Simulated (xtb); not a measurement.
CH$_{6}$N$_{2}$SSi: ts calculation (part 1 of 2)

- system: CH$_{6}$N$_{2}$SSi
- method: GFN2-xTB (xtb 6.7.1 later snapshot)

The geometry was optimised with GFN2-xTB.

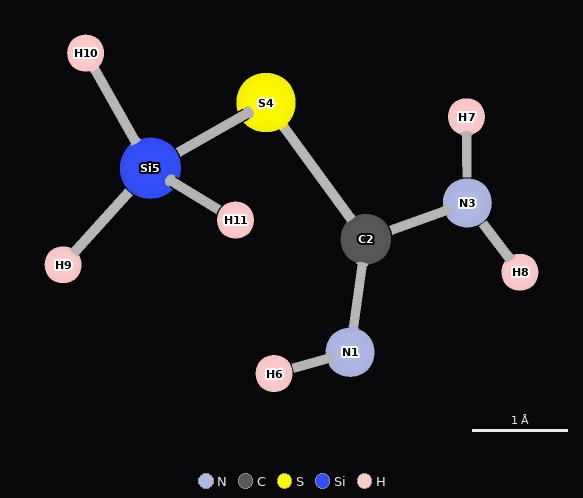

The structure as given in the input (ball-and-stick view, seen at a tilt; atoms are numbered from 1 in the order of the input).

**The input (struc.xyz)**
```
11
CH6N2SSi
N      0.20403     0.88400     1.30940
C      0.05291    -0.31893     0.99572
N      0.29618    -1.31599     1.87055
S     -0.45418    -1.00273    -0.61486
Si    -0.16839     0.64074    -1.96416
H      0.04005     1.58763     0.60481
H     -0.02800    -2.24082     1.65031
H      0.41181    -1.05987     2.83651
H     -1.15771     1.67133    -1.66150
H     -0.38595     0.02223    -3.25826
H      1.18926     1.13240    -1.76850
```

**File product.xyz**
```
11

N     -1.115749    -0.124594     0.504655
C     -0.024338    -0.256236     1.104606
N      0.324717    -1.417843     1.693827
S      1.307563     0.971713     1.296244
Si     0.790595     2.498160    -0.120477
H     -1.310095     0.754677     0.048586
H     -0.394137    -2.113607     1.799046
H      1.101602    -1.422137     2.330400
H      0.608032     1.851794    -1.413870
H      1.944427     3.375372    -0.064761
H     -0.435807     3.151071     0.327934
```

**File detailed.inp**
```
$path
   nrun=1
   npoint=15
   anopt=10
   kpush=0.003
   kpull=-0.015
   ppull=0.05
   alp=1.2
$end
```

Hardware: 1 thread of Arm Neoverse N1, 98 GiB of memory available, shared host.

Launch command:
```bash
xtb --path product.xyz --input detailed.inp -- struc.xyz > struc.out 2> xtb.err
```

**What the program printed**
```
* xtb version 6.7.1
   ID    Z sym.   atoms
    1    7 N      1, 3
    2    6 C      2
    3   16 S      4
    4   14 Si     5
    5    1 H      6-11

           -------------------------------------------------
          |                Calculation Setup                |
           -------------------------------------------------

          program call               : xtb --path product.xyz --input detailed.inp -- struc.xyz
          coordinate file            : struc.xyz
          omp threads                :                     1

           -------------------------------------------------
          |                 G F N 2 - x T B                 |
           -------------------------------------------------

      * Hamiltonian:
        H0-scaling (s, p, d)           1.850000    2.230000    2.230000
        zeta-weighting                 0.500000
      * Dispersion:
        s8                             2.700000
        a1                             0.520000
        a2                             5.000000
        s9                             5.000000
      * Repulsion:
        kExp                           1.500000    1.000000
        rExp                           1.000000
      * Coulomb:
        alpha                          2.000000
        third order                    shell-resolved
        anisotropic                    true
        a3                             3.000000
        a5                             4.000000
        cn-shift                       1.200000
        cn-exp                         4.000000
        max-rad                        5.000000

          ...................................................
          :                      SETUP                      :
          :.................................................:
          :  # basis functions                  38          :
          :  # atomic orbitals                  36          :
          :  # shells                           18          :
          :  # electrons                        30          :
          :  max. iterations                   250          :
          :  Hamiltonian                  GFN2-xTB          :
          :  restarted?                      false          :
          :  GBSA solvation                  false          :
          :  PC potential                    false          :
          :  electronic temp.          300.0000000     K    :
          :  accuracy                    1.0000000          :
          :  -> integral cutoff          0.2500000E+02      :
          :  -> integral neglect         0.1000000E-07      :
          :  -> SCF convergence          0.1000000E-05 Eh   :
          :  -> wf. convergence          0.1000000E-03 e    :
          :  Broyden damping             0.4000000          :
          :  net charge                          0          :
          :  unpaired electrons                  0          :
          ...................................................

 iter      E             dE          RMSdq      gap      omega  full diag
   1    -16.0934155 -0.160934E+02  0.779E+00    3.97       0.0  T
   2    -16.2013509 -0.107935E+00  0.276E+00    3.95       1.0  T
   3    -16.2048780 -0.352712E-02  0.216E+00    4.51       1.0  T
   4    -16.2070342 -0.215622E-02  0.797E-01    4.36       1.0  T
   5    -16.2067389  0.295347E-03  0.619E-01    4.42       1.0  T
   6    -16.2072825 -0.543633E-03  0.178E-01    4.38       1.0  T
   7    -16.2073686 -0.860493E-04  0.492E-02    4.36       1.0  T
   8    -16.2073693 -0.686630E-06  0.251E-02    4.37       1.2  T
   9    -16.2073709 -0.160714E-05  0.521E-03    4.36       5.8  T
  10    -16.2073709 -0.391545E-07  0.216E-03    4.36      13.9  T
  11    -16.2073709 -0.345786E-08  0.122E-03    4.36      24.7  T
  12    -16.2073709 -0.628358E-09  0.374E-04    4.36      80.7  T
  13    -16.2073709 -0.420322E-10  0.295E-04    4.36     102.2  T

   *** convergence criteria satisfied after 13 iterations ***

         #    Occupation            Energy/Eh            Energy/eV
      -------------------------------------------------------------
         1        2.0000           -0.7510962             -20.4384
       ...           ...                  ...                  ...
         9        2.0000           -0.4908428             -13.3565
        10        2.0000           -0.4543704             -12.3640
        11        2.0000           -0.4501741             -12.2499
        12        2.0000           -0.4198995             -11.4260
        13        2.0000           -0.3989379             -10.8557
        14        2.0000           -0.3817739             -10.3886
        15        2.0000           -0.3769872             -10.2583 (HOMO)
        16                         -0.2166708              -5.8959 (LUMO)
        17                         -0.2094653              -5.6998
        18                         -0.2034401              -5.5359
        19                         -0.1897929              -5.1645
        20                         -0.1714638              -4.6658
       ...                                ...                  ...
        36                          0.7464691              20.3125
      -------------------------------------------------------------
                  HL-Gap            0.1603164 Eh            4.3624 eV
             Fermi-level           -0.2968290 Eh           -8.0771 eV

 SCC (total)                   0 d,  0 h,  0 min,  0.010 sec
 SCC setup                      ...        0 min,  0.000 sec (  1.133%)
 Dispersion                     ...        0 min,  0.000 sec (  0.779%)
 classical contributions        ...        0 min,  0.000 sec (  0.106%)
 integral evaluation            ...        0 min,  0.001 sec ( 12.636%)
 iterations                     ...        0 min,  0.006 sec ( 58.329%)
 molecular gradient             ...        0 min,  0.003 sec ( 26.013%)
 printout                       ...        0 min,  0.000 sec (  0.877%)

         :::::::::::::::::::::::::::::::::::::::::::::::::::::
         ::                     SUMMARY                     ::
         :::::::::::::::::::::::::::::::::::::::::::::::::::::
         :: total energy             -16.032489551407 Eh    ::
         :: gradient norm              0.000358415632 Eh/a0 ::
         :: HOMO-LUMO gap              4.362430183514 eV    ::
         ::.................................................::
         :: SCC energy               -16.207366968001 Eh    ::
         :: -> isotropic ES            0.041807996161 Eh    ::
         :: -> anisotropic ES          0.001248098204 Eh    ::
         :: -> anisotropic XC          0.009234712125 Eh    ::
         :: -> dispersion             -0.007883693283 Eh    ::
         :: repulsion energy           0.174877416594 Eh    ::
         :: add. restraining           0.000000000000 Eh    ::
         :: total charge              -0.000000000000 e     ::
         :::::::::::::::::::::::::::::::::::::::::::::::::::::

           -------------------------------------------------
          |                Property Printout                |
           -------------------------------------------------

    * Orbital Energies and Occupations

         #    Occupation            Energy/Eh            Energy/eV
      -------------------------------------------------------------
         1        2.0000           -0.7510962             -20.4384
       ...           ...                  ...                  ...
         3        2.0000           -0.6579368             -17.9034
         4        2.0000           -0.6280075             -17.0890
         5        2.0000           -0.5740852             -15.6217
         6        2.0000           -0.5592989             -15.2193
         7        2.0000           -0.5083022             -13.8316
         8        2.0000           -0.4981104             -13.5543
         9        2.0000           -0.4908428             -13.3565
        10        2.0000           -0.4543704             -12.3640
        11        2.0000           -0.4501741             -12.2499
        12        2.0000           -0.4198995             -11.4260
        13        2.0000           -0.3989379             -10.8557
        14        2.0000           -0.3817739             -10.3886
        15        2.0000           -0.3769872             -10.2583 (HOMO)
        16                         -0.2166708              -5.8959 (LUMO)
        17                         -0.2094653              -5.6998
        18                         -0.2034401              -5.5359
        19                         -0.1897929              -5.1645
        20                         -0.1714638              -4.6658
        21                         -0.0881272              -2.3981
        22                         -0.0741398              -2.0174
        23                         -0.0540319              -1.4703
        24                          0.0100995               0.2748
        25                          0.0312131               0.8494
        26                          0.0438087               1.1921
       ...                                ...                  ...
        36                          0.7464691              20.3125
      -------------------------------------------------------------
                  HL-Gap            0.1603164 Eh            4.3624 eV
             Fermi-level           -0.2968290 Eh           -8.0771 eV

     #   Z          covCN         q      C6AA      α(0)
     1   7          1.802    -0.378    30.695     8.207
     2   6          2.790     0.219    23.373     7.919
     3   7          2.719    -0.250    26.507     7.647
     4  16          1.930    -0.384   157.942    21.152
     5  14          3.636     0.490    97.902    18.978
     6   1          0.860     0.148     1.417     1.865
     7   1          0.860     0.192     1.146     1.677
     8   1          0.860     0.193     1.141     1.673
     9   1          0.919    -0.077     4.827     3.436
    10   1          0.921    -0.078     4.865     3.449
    11   1          0.920    -0.075     4.771     3.416

 Mol. C6AA /au·bohr⁶  :       2270.998927
 Mol. C8AA /au·bohr⁸  :      78819.208566
 Mol. α(0) /au        :         79.420718

Wiberg/Mayer (AO) data.
largest (>0.10) Wiberg bond orders for each atom
```

Cost: the xtb run behind this (11 atoms in its input) took 3 s on one thread of Arm Neoverse N1. The machine was shared with other jobs.
